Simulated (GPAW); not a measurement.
# Match the bands to the compounds

MoSe₂ and MoTe₂ in single layers of one structure, both calculated in GPAW with the LDA functional. They differ in one element alone, Se and Te, which stand in one column of the periodic table. Each panel has its zero at its own valence-band top.

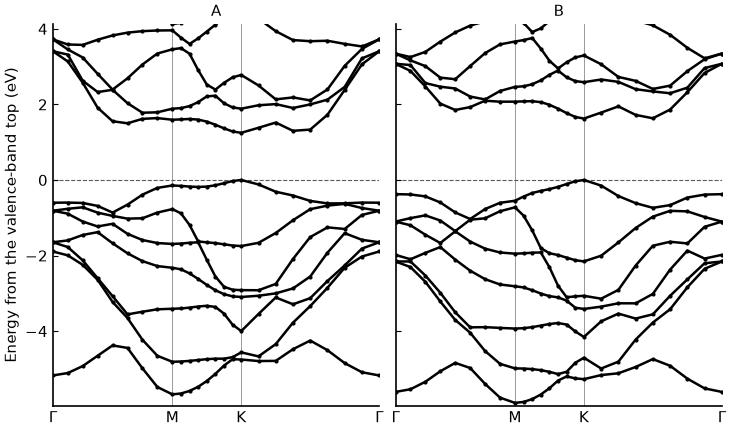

**Which panel shows which compound? The gap falls down the column in these runs.**

A is MoTe₂ and B is MoSe₂.

| compound | a (Å) | gap on the path (eV) | kind | valence top | conduction bottom |
| --- | --- | --- | --- | --- | --- |
| MoSe₂ | 3.24 | 1.63 | direct | K | K |
| MoTe₂ | 3.46 | 1.25 | direct | K | K |

Both gaps are direct on this path. Spin–orbit coupling is left out, which matters most for the heaviest of them.

Wall times in the study that this comes from, which may hold more runs than are used here (GPAW, LDA, 3 atoms, cutoff 450 eV), all on 16 MPI ranks of Arm Neoverse V2, shared host:

| run | formula | k-mesh | wall time |
| --- | --- | --- | --- |
| SCF | MoSe2 | 12×12×1 | 5.1 s |
| bands | MoSe2 | – | 4.5 s |
| SCF | Te2Mo | 12×12×1 | 6.7 s |
| bands | Te2Mo | – | 7.1 s |

Each time is that of one step. Some steps read the files of earlier runs, which need not all be listed here.
